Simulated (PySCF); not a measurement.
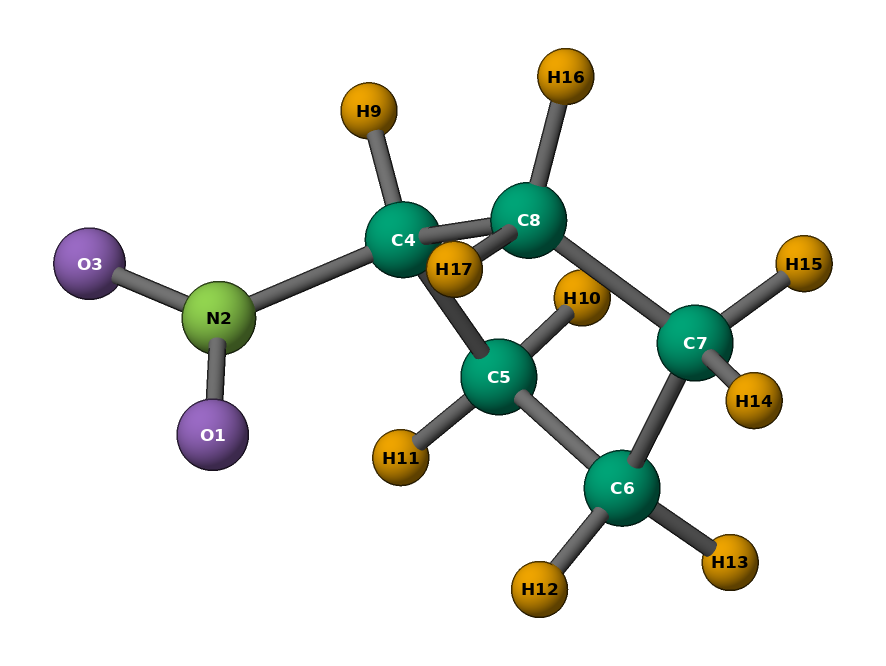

The questions are on Mulliken charges. Computed geometry: PBE0-D3(BJ)/def2-SVP optimisation. No frequency run is at hand to confirm it as a minimum. Method: PBE0/def2-SVP, gas phase (PySCF 2.14.0).

Which atom carries the highest charge (most positive or least negative)?

Answer. N2 (0.21 e).

And the lowest?

Answer. O1, O3 (−0.25 e).

List the Mulliken charges.

| atom | value (e) |
| --- | --- |
| O1 | −0.25 |
| N2 | 0.21 |
| O3 | −0.25 |
| C4 | −0.09 |
| C5 | 0.00 |
| C6 | −0.05 |
| C7 | −0.10 |
| C8 | 0.03 |
| H9 | 0.05 |
| H10 | 0.06 |
| H11 | 0.06 |
| H12 | 0.06 |
| H13 | 0.05 |
| H14 | 0.05 |
| H15 | 0.04 |
| H16 | 0.05 |
| H17 | 0.07 |

Mulliken values depend strongly on the basis set and can even reverse the polarity of a bond.

Cost: the PBE0/def2-SVP NMR shielding run behind this (17 atoms in its input) took 21 s (wall time) on one thread of Intel Xeon Platinum 8488C, with a peak memory of 0.92 GiB. The host was shared with other jobs, which can slow a run.
